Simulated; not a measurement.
# SnPbO2: a trial structure relaxed

The task: take a trial cell of SnPbO2 to zero force and stress.

Method: DFT PBE, scalar-relativistic, plane waves, PAW.

## 1. The system as given

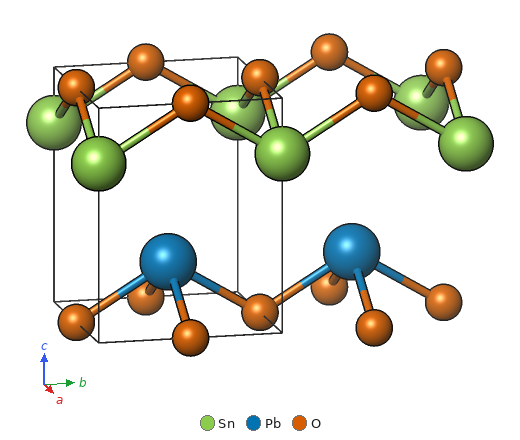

Start, viewed slightly off an axis; tin green, lead blue, oxygen orange. 1×2×1 cells are drawn. Atoms on the faces are drawn again on the opposite ones.

Structure file:

```cif
data_structure
_symmetry_space_group_name_H-M 'P4mm'
_symmetry_Int_Tables_number 99
_cell_length_a 3.9272
_cell_length_b 3.9272
_cell_length_c 5.0047
_cell_angle_alpha 90.000
_cell_angle_beta 90.000
_cell_angle_gamma 90.000
_cell_volume 77.19
loop_
_atom_site_label
_atom_site_type_symbol
_atom_site_symmetry_multiplicity
_atom_site_Wyckoff_symbol
_atom_site_fract_x
_atom_site_fract_y
_atom_site_fract_z
_atom_site_occupancy
Sn1 Sn 1 a 0.00000 0.00000 0.76310 1
Pb1 Pb 1 b 0.50000 0.50000 0.23690 1
O1 O 2 c 0.00000 0.50000 0.00000 1
```

The start is an ordering of an alloy on its end members' structure types: elements ordered on the sites of the SnO type, Pb/Sn on Sn (P4mm, No. 99).

## 2. A first look at the guess

The input, input.yaml:

```yaml
crystal:
  lattice:
    - [3.92723204, 0.0, 0.0]
    - [0.0, 3.92723204, 0.0]
    - [0.0, 0.0, 5.00472393]
  atoms:
    - { symbol: Sn, position: [0.0, 0.0, 0.7631] }
    - { symbol: Pb, position: [0.5, 0.5, 0.2369] }
    - { symbol: O, position: [0.0, 0.5, 0.0] }
    - { symbol: O, position: [0.5, 0.0, 0.0] }
basis:
  ecutwfc: 420
kpoints:
  mp_grid: { grid: [4, 4, 4] }
hamiltonian:
  xc: pbe
scf:
  occupations: { method: gaussian, width: 0.1 }
  lower_state_search: "off"
output:
  forces: true
  stress: true
  eigenvalues: true
```

Launch:

```sh
> dft run input.yaml --threads 1 --pin off --max-ram 2560MiB --backend cpu --events-out ev --progress --plain --runs-dir out
```

What it wrote (excerpt; [...] marks lines left out):

```text
Warning: RAYON_NUM_THREADS=1 ignored (pool sized by the plan → 1); use --threads N
[...]
Pseudopotentials: kind: paw
Pseudopotential: Sn, paw, valence charge 14, recommended cutoff 420 eV (normal), Sn.paw
Pseudopotential: Pb, paw, valence charge 14, recommended cutoff 420 eV (normal), Pb.paw
Pseudopotential: O, paw, valence charge 6, recommended cutoff 420 eV (normal), O.paw
Functional definition: PBE
[...]
Crystal: 4 atoms, lattice volume = 77.189 Å³
Basis set: ecut = 420 eV, 1521 PW (Γ), exchange–correlation on 54×54×72 points (8 copies of the dense FFT grid, shifted against one another)
Bands: 24, of which v1, the nominal top of the filled ones, is band 20 counted from 1 (19 counted from 0)
Symmetry: 8 space group operations
[...]
SCF converged after 7 iterations
Free energy (F): -19065.169828 eV
[...]
E sigma→0 (E₀):  -19065.169828 eV
Fermi energy:    9.059569 eV
[...]
--- Forces (eV/Å), atoms counted from 1 ---
  atom   1  Sn     0.00000000    -0.00000000     1.06514748
  atom   2  Pb     0.00000000     0.00000000     0.90915412
  atom   3  O     -0.00000000     0.00000000    -0.98715053
  atom   4  O     -0.00000000    -0.00000000    -0.98715053
[...]
--- Stress (GPa, compression-positive) ---
        1.973149       0.000000       0.000000
        0.000000       1.973149      -0.000000
        0.000000      -0.000000       1.393174
  P = ⅓ Tr σ = 1.7798 GPa (17.798 kbar)
--- Band table (eV; the first three rows and the last of 18) ---
[... band rows left out ...]
[...]
```

Wall time 20 s (1 thread of Intel Xeon at 2.70GHz, shared host); peak memory 0.34 GiB.

The probe gives pressure 1.8 GPa, largest force 1.07 eV/Å, gap on this mesh 0.80 eV. A cheap, loose relaxation comes first.

(Continued in part 2 of 3.)
